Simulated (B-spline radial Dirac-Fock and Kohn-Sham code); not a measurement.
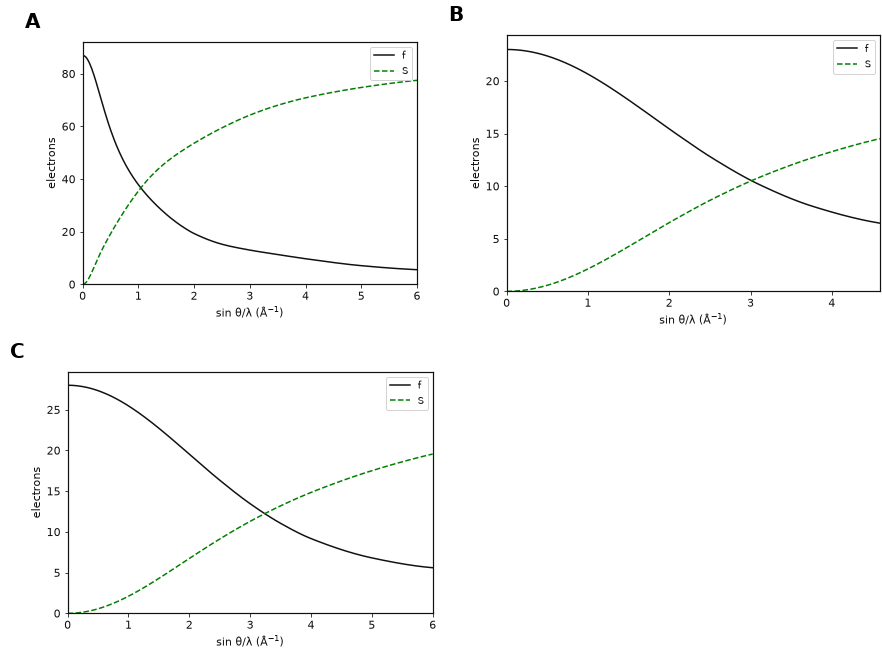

The panels show the same kind of result for Ac⁶⁶⁺, Bk¹⁰⁺ and Cf⁷⁰⁺, in another order; all are free and in their ground configurations. The X-ray form factor f and the incoherent scattering function S against sin θ/λ. (Panels may differ in axes and broadening.) Computed with a B-spline radial atomic code: the spherical Dirac–Fock density (average of configuration), S by Waller and Hartree.

**Assign each panel.**

A is Bk¹⁰⁺ (f(0) = 87); B is Ac⁶⁶⁺ (f(0) = 23); C is Cf⁷⁰⁺ (f(0) = 28).
